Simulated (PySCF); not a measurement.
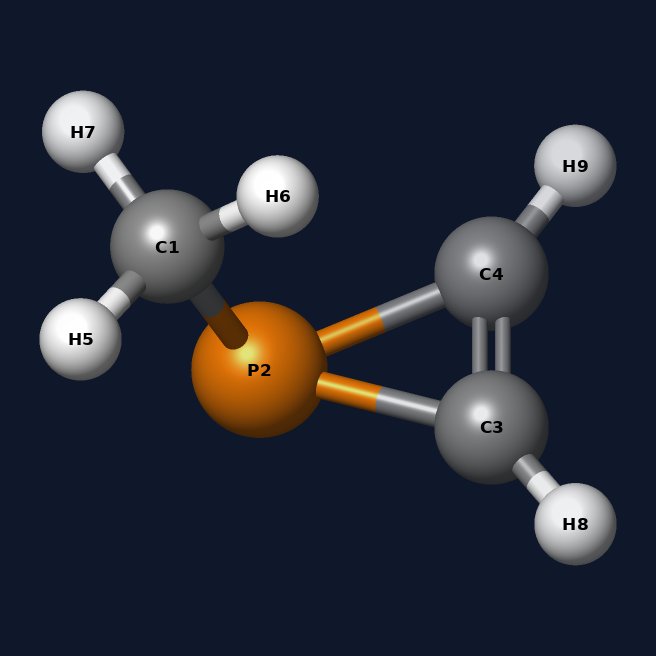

The geometry was computed by an optimisation with GFN2-xTB. No frequency run is at hand to confirm it as a minimum. Method: delta-SCF UKS SCAN, pcX-2 on the ionised atom, pcseg-1 elsewhere, spin-free X2C (PySCF 2.14.0).

Give the core-electron binding energies (to vacuum; p and d levels without spin–orbit splitting) of C1 1s, P2 1s, P2 2p, C3 1s.

```tsv
atom	level	binding energy (eV)
C1	1s	290.1
P2	1s	2150.1
P2	2p	136.7
C3	1s	290.6
```

The geometry is semi-empirical. Around P such bond lengths and angles can be off by a tenth of an ångström or more and by several degrees, and values that hang on the shape move with them.

Cost: the PySCF run behind this (9 atoms in its input) took 11 s (wall time) on one thread of Arm Neoverse V2, with a peak memory of 0.37 GiB. The host was shared with other jobs, which can slow a run.
